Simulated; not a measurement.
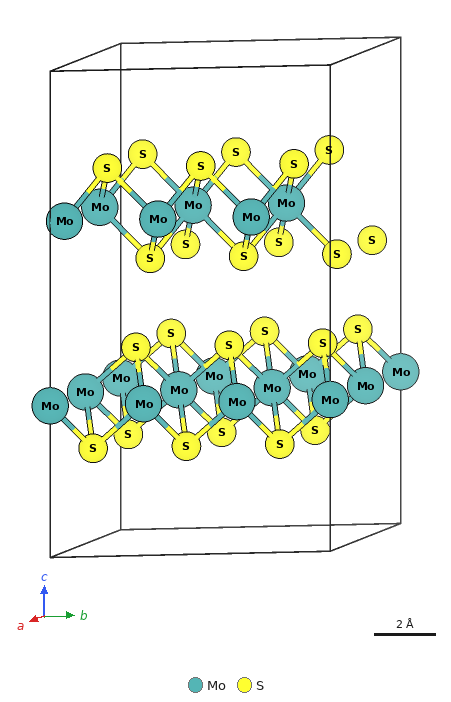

The structure as given in the input (ball-and-stick view of the 2 × 3 repeat of the cell, with the vacuum cut short, seen slightly off an axis). An atom can appear more than once, as a periodic image.

# Single-point calculation, with input and output: MoS$_{2}$

System: MoS$_{2}$ (slab, 6 atoms in the cell).
Method: DFT PBE+D3(BJ), scalar-relativistic, plane waves, PAW, PAW set soft_1, no spin polarisation.

Figures and captions count atoms from 1; the log counts them from 0 in places.

### Input file
```yaml
crystal:
  lattice:
    - [3.1348192572, 0.0, 0.0]
    - [-1.5674096286, 2.714833113, 0.0]
    - [0.0, 0.0, 23.9379458648]
  atoms:
    - { symbol: Mo, position: [0.0, 0.0, 0.2552218349] }
    - { symbol: S, position: [0.3333333333, 0.6666666667, 0.322457615] }
    - { symbol: S, position: [0.6666666667, 0.3333333333, 0.1879860547] }
    - { symbol: Mo, position: [1.8888888889, 0.1111111111, 0.5125109509] }
    - { symbol: S, position: [1.5555555556, -0.5555555556, 0.5797467311] }
    - { symbol: S, position: [1.2222222222, -0.2222222222, 0.4452751708] }
basis:
  ecutwfc: 420
kpoints:
  mp_grid: { grid: [12, 12, 1] }
hamiltonian:
  xc: pbe
  pseudopotentials: { kind: paw, paw: { folder: soft_1 } }
  dispersion: d3bj
scf:
  occupations: { method: gaussian, width: 0.1 }
output:
  forces: true
  eigenvalues: true
  write_density: true
  write_potential: true
  elf: true
  volumetric_format: npy
efield:
  axis: 3
  dipole_correction: true
  ramp_width: 0.04
```

Machine: 2 threads of Arm Neoverse N1, 98 GiB of memory available, shared host.

Launch command:
```bash
dft run input.yaml --threads 2 --pin off --max-ram 6144MiB --backend cpu --events-out ev --progress --plain --runs-dir out
```

### Output
```
Engine: dft, aarch64-unknown-linux-gnu
Pseudopotentials: kind: paw
Pseudopotential: Mo, paw, valence charge 14, recommended cutoff 420 eV (normal), [file]
Pseudopotential: S, paw, valence charge 6, recommended cutoff 420 eV (normal), [file]
Functional definition: PBE
  parameter kappa = 0.804
  parameter beta = 0.06672455060314922
  exchange = pbe_x(kappa = kappa, mu = beta*pi^2/3)
  correlation = pbe_c(beta = beta)
Crystal: 6 atoms, lattice volume = 203.724 Å³
Basis set: ecut = 420 eV, 3957 PW (Γ), exchange–correlation on 48×48×324 points (8 copies of the dense FFT grid, shifted against one another)
Bands: 32, of which v1, the nominal top of the filled ones, is band 26 counted from 1 (25 counted from 0)
Symmetry: 2 space group operations
Space group: Cm (ITA 8), of the structure as read, at distance tolerance 5.9e-5 Å
k-points: 43 of 144 (time reversal used)
Non-local potential: Mo, projectors of the file, l = 0: 3, l = 1: 2, l = 2: 2, l = 3: 1
Non-local potential: S, projectors of the file, l = 0: 2, l = 1: 2, l = 2: 1
PAW form: soft (Blöchl's): semilocal exchange-correlation on the pseudo side does not see the compensation charge
PAW one-centre angular grid: Mo, 590 points (default); XC on 64 Gauss nodes
PAW one-centre angular grid: S, 110 points (default); XC on 64 Gauss nodes
Initial density: superposition of atomic densities (neutral atoms: chi_scale 0, normalization atom)
Initial wavefunctions: pseudopotential atomic-orbital guess
Functional: x = pbe(κ = 0.804, μ = 0.2195149727645171), c = pbe(β = 0.06672455060314922)
SCF iter   1: F=—  HF=-13529.148174 eV  |F-HF|=—  |Δ(HF+E_count)|=         —  Δρ=6.56e-2  dr2=1.49e1  ethr=3.10e-3  p=0.000 e·Å  D=1.20e-6 V/Å  ΔV_dip=-0.00 eV  dr2_dipole=2.85e-5  V_vac-E_F(+/−)=5.42/5.42 eV  ⟨swp⟩=9.9  Hψ=8243  notcnv=0
efield: sawtooth ramp at fractional position 0.8639 (placed from the atoms, in the widest stretch of the axis that holds none; the zero of the levels goes with the place), width 0.0400; the density the first Hamiltonian is built on has a dipole p = 0.000 e·Å; the dipole correction subtracts the counter field D = 1.20e-6 V/Å, which shifts the + side's vacuum level by -0.00 eV against the − side's; the planar-averaged density in the ramp window peaks in size at 1.7e-6 e/Å³
preconditioner: auto → LDOS  [insulator: Δε(μ)=0.154 eV  Ē_g=8.306 eV  σ=0.100 eV  W_gap=0.72  n_scr=16 (ndim 8)  ℏωp=15.6 eV  f_vac=0.465  D(μ)=2.58/eV (n_scr^D=10)  ε∞_Penn≈4.5  β→1.0]
SCF iter   2: F=—  HF=-13527.133166 eV  |F-HF|=—  |Δ(HF+E_count)|=    2.02e0  Δρ=4.44e-2  dr2=5.16e0  ethr=3.10e-3  p=-0.000 e·Å  D=-1.71e-4 V/Å  ΔV_dip=0.00 eV  dr2_dipole=2.51e-4  V_vac-E_F(+/−)=4.85/4.85 eV  ⟨swp⟩=3.8  Hψ=3956  notcnv=0  defer=47
SCF iter   3: F=—  HF=-13526.156109 eV  |F-HF|=—  |Δ(HF+E_count)|=   9.77e-1  Δρ=9.29e-3  dr2=2.77e-1  ethr=3.10e-3  p=-0.000 e·Å  D=-4.17e-4 V/Å  ΔV_dip=0.01 eV  dr2_dipole=3.39e-6  V_vac-E_F(+/−)=5.16/5.15 eV  ⟨swp⟩=3.0  Hψ=3287  notcnv=0  defer=50
SCF iter   4: F=—  HF=-13526.104512 eV  |F-HF|=—  |Δ(HF+E_count)|=   5.16e-2  Δρ=8.93e-4  dr2=1.59e-3  ethr=5.32e-4  p=0.000 e·Å  D=1.21e-4 V/Å  ΔV_dip=-0.00 eV  dr2_dipole=1.35e-5  V_vac-E_F(+/−)=5.14/5.15 eV  ⟨swp⟩=2.7  Hψ=2874  notcnv=0  defer=50
SCF iter   5: F=—  HF=-13526.105294 eV  |F-HF|=—  |Δ(HF+E_count)|=   7.82e-4  Δρ=3.71e-4  dr2=3.12e-4  ethr=3.06e-6  p=0.000 e·Å  D=4.31e-6 V/Å  ΔV_dip=-0.00 eV  dr2_dipole=2.28e-7  V_vac-E_F(+/−)=5.12/5.12 eV  ⟨swp⟩=2.6  Hψ=2737  notcnv=0  defer=50
SCF iter   6: F=—  HF=-13526.105271 eV  |F-HF|=—  |Δ(HF+E_count)|=   2.26e-5  Δρ=9.78e-5  dr2=2.55e-5  ethr=5.99e-7  p=0.000 e·Å  D=1.07e-4 V/Å  ΔV_dip=-0.00 eV  dr2_dipole=1.76e-7  V_vac-E_F(+/−)=5.12/5.12 eV  ⟨swp⟩=2.7  Hψ=2649  notcnv=0  defer=50
SCF iter   7: F=—  HF=-13526.105307 eV  |F-HF|=—  |Δ(HF+E_count)|=   3.62e-5  Δρ=2.33e-5  dr2=1.22e-6  ethr=4.89e-8  p=0.000 e·Å  D=9.17e-5 V/Å  ΔV_dip=-0.00 eV  dr2_dipole=7.14e-9  V_vac-E_F(+/−)=5.12/5.12 eV  ⟨swp⟩=3.0  Hψ=2779  notcnv=0  defer=50
SCF iter   8: F=—  HF=-13526.105307 eV  |F-HF|=—  |Δ(HF+E_count)|=   3.04e-7  Δρ=9.91e-6  dr2=2.68e-7  ethr=1.92e-10  p=0.000 e·Å  D=1.02e-4 V/Å  ΔV_dip=-0.00 eV  dr2_dipole=7.87e-11  V_vac-E_F(+/−)=5.11/5.12 eV  ⟨swp⟩=19.9  Hψ=14009  notcnv=0
SCF iter   9: F=-13526.105308 eV  HF=-13526.105308 eV  |F-HF|=4.33e-9  |Δ(HF+E_count)|=   5.88e-8  Δρ=1.52e-6  dr2=5.99e-9  ethr=1.92e-10  p=0.000 e·Å  D=1.02e-4 V/Å  ΔV_dip=-0.00 eV  dr2_dipole=1.86e-12  V_vac-E_F(+/−)=5.11/5.12 eV  ⟨swp⟩=11.2  Hψ=10869  notcnv=0
SCF 1 converged in 9 iterations: F = -13526.105308 eV  dr2 = 5.99e-9
  greatest PAW one-centre occupation: 0.999 electrons in one spin orbital (limit 2), on the Mo atom at site 0 (counted from 0), in its partial waves of l = 0
SCF converged after 9 iterations
Free energy (F): -13526.105308 eV
Harris-Foulkes:  -13526.105308 eV  (|F-HF|=4.33e-9)
Internal energy: -13526.090652 eV  (E = F + TS)
E sigma→0 (E₀):  -13526.097980 eV
Entropy (-TS):   -0.014656 eV (-2.443 meV/atom)
Fermi energy:    3.418668 eV
Dipole field:    D = 0.000100 V/Å  (p = 0.000112 e·Å, saw-weighted, corrected)
Work function:   Φ+ = 5.1144 eV   Φ− = 5.1167 eV
Levels:          The Fermi level and band energies are counted from a zero that moves with the ramp; work functions are not
--- Per-component energies (eV) ---
  E_band       = -709.731244
  E_kinetic    = 1268.238848
  E_local      = -34839.983925  (includes V_loc(G=0)·N_el)
  E_nonlocal   = 434.611076
  E_hartree    = 16777.629799
  E_xc         = -708.231914
  E_vxc        = -770.607850  (∫ρ·V_xc dr)
  E_paw        = -8857.379384  (= ΣΔE_a)
  E_vpaw       = -357.243943  (= ΣTr[D̂ρ^β])
  E_aug_tail   = 0.000091  (compensation charges beyond the density's cutoff)
  E_efield     = 0.000000  (sawtooth field / dipole correction)
  E_vefield    = 0.000000  (∫n·V_field dr)
  E_ewald      = 12401.279093
  E_disp       = -2.254335  (pairwise vdW)
  E_smearing   = -0.014656  (= −TS)
  E_closure    = -0.000000  (closes the sum)
  Σ components = -13526.105308   (vs F -13526.105308, Δ=0.00e0)
--- Forces (eV/Å), atoms counted from 1 ---
  atom   1  Mo     0.03720492    -0.02148027     0.04938214
  atom   2  S      0.10959992    -0.06327754    -0.35805120
  atom   3  S     -0.00309138     0.00178481     0.04451686
  atom   4  Mo    -0.04855656     0.02803415    -0.04632204
  atom   5  S      0.00576728    -0.00332974    -0.04614875
  atom   6  S     -0.10092422     0.05826863     0.35663331
  max |Σ_I F_I| component: 1.03e-5 eV/Å
--- Band table (eV; the first three rows and the last of 43) ---
  k-point 0: bands = ["-58.3268", "-58.3257", "-32.4188", "-32.4185", "-32.2516", "-32.2514", "-32.2509", "-32.2490", "-11.6724", "-11.4623", "-10.5746", "-10.2971", "-3.4514", "-2.7895", "-0.3217", "-0.2653", "-0.2617", "-0.2496", "-0.2457", "0.9090", "2.0481", "2.5913", "2.5925", "2.5961", "2.5983", "2.9362", "3.3299", "3.3668", "3.4072", "3.4333", "6.5750", "6.6125"]
  k-point 1: bands = ["-58.3238", "-58.3227", "-32.4131", "-32.4127", "-32.2806", "-32.2787", "-32.2582", "-32.2570", "-11.5606", "-11.3486", "-10.5277", "-10.2579", "-3.3129", "-2.6449", "-0.9783", "-0.6430", "-0.1992", "-0.1886", "0.2887", "1.1567", "1.8143", "1.9977", "2.2039", "2.2073", "2.2307", "2.8162", "3.4710", "3.6889", "3.7288", "3.7583", "6.2018", "6.3990"]
  k-point 2: bands = ["-58.3156", "-58.3145", "-32.3976", "-32.3972", "-32.3595", "-32.3576", "-32.2763", "-32.2752", "-11.2419", "-11.0244", "-10.3929", "-10.1458", "-2.9421", "-2.2625", "-1.5824", "-1.2286", "-0.0810", "-0.0669", "0.3193", "0.5656", "0.8683", "1.5328", "1.7452", "1.7691", "2.0995", "2.6082", "3.5911", "3.9746", "4.1058", "4.1529", "5.7022", "6.0539"]
  k-point 42: bands = ["-58.2816", "-58.2805", "-32.6742", "-32.6736", "-32.3497", "-32.3473", "-32.3326", "-32.3322", "-9.9870", "-9.8351", "-9.2052", "-9.0324", "-3.6992", "-3.5929", "-2.1175", "-1.9472", "-1.6999", "-1.3326", "-0.5469", "-0.4975", "0.1369", "0.8617", "1.0842", "1.5113", "1.8714", "2.0170", "4.7455", "4.7478", "5.2197", "5.4014", "6.6714", "6.9420"]
```

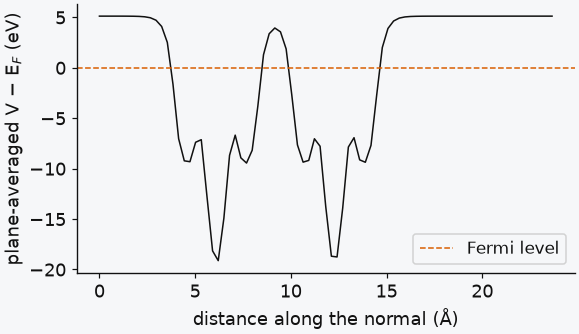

Plane average of the electrostatic potential energy of an electron across the cell, from the Fermi level. The vacuum level lies 5.11 eV above the Fermi level.

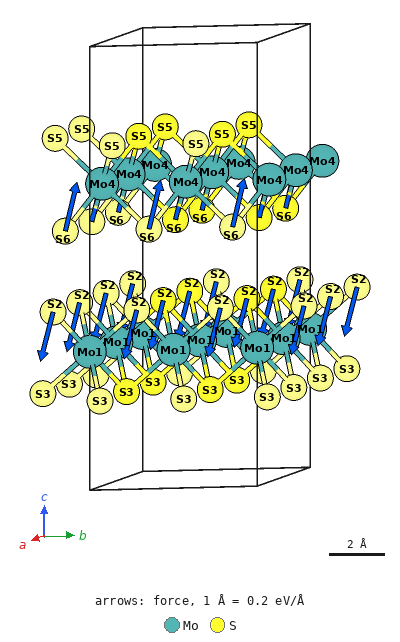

Forces on the atoms as blue arrows (ball-and-stick view of the 2 × 2 repeat of the cell, with the vacuum cut short, seen slightly off an axis; neighbours outside the cell are drawn fainter; atoms are numbered from 1 in the order of the input). The largest act on S2, S6 (0.38 eV/Å). The geometry is not a stationary point of this energy.

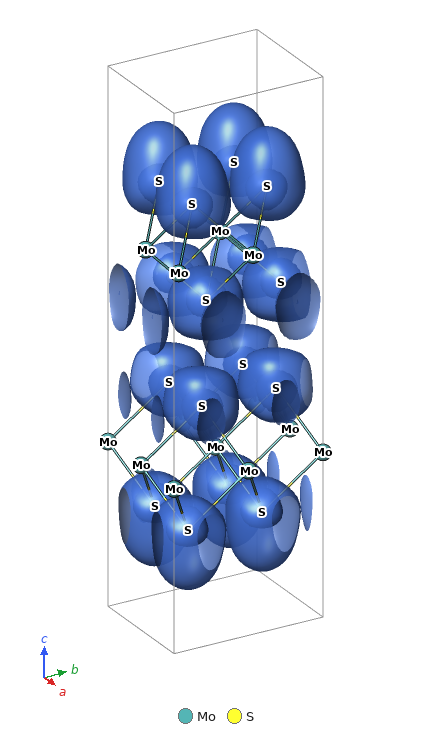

Isosurface of the electron localisation function at 0.7 (blue), seen slightly off an axis. Core shells and regions of very low density are left out. Sticks mark near contacts. Values along the shortest contacts: Mo–S (2.42 Å): the ELF is about 0.40 at the midpoint. The fields are those of the smooth PAW valence density.

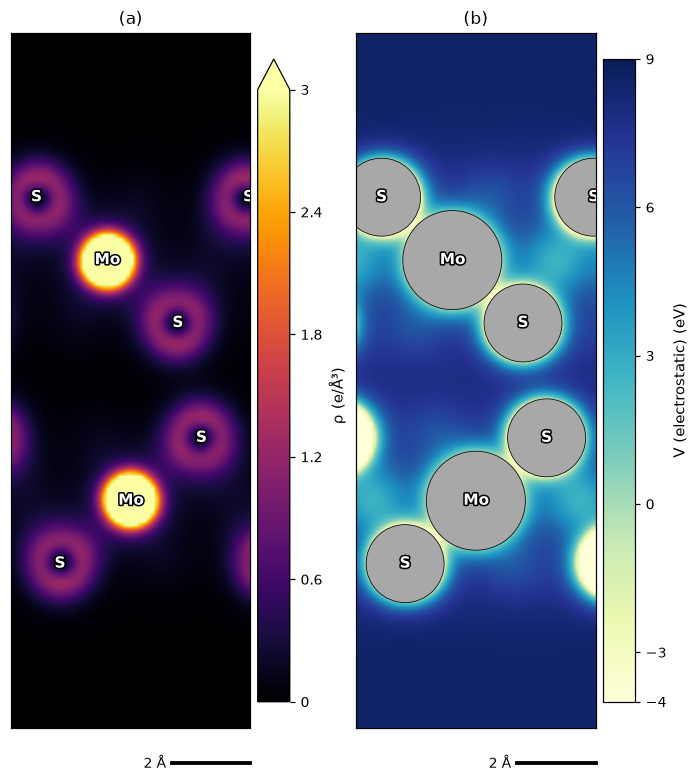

(a) valence pseudo-density; (b) electrostatic potential energy of an electron on the (110) plane of the calculation cell, a cut from vacuum to vacuum. Grey discs, where drawn, cover atomic cores. Mo–S (2.42 Å): the density is about 0.56 e/Å³ at the midpoint. The density dies away to nearly zero in the vacuum.

### Results in brief

- outcome: converged
- electrons treated: 52
- free energy: −13526.1053 eV
- work function, top face: 5.11 eV
- work function, bottom face: 5.12 eV
- Fermi energy: 3.419 eV
- gap on the k-point mesh: none (metallic)
- work function (upper face): 5.11 eV
- largest force (length of the vector): 0.380 eV/Å
- wall time: 39 s (CPU time 77 s)
- peak memory: 0.52 GiB
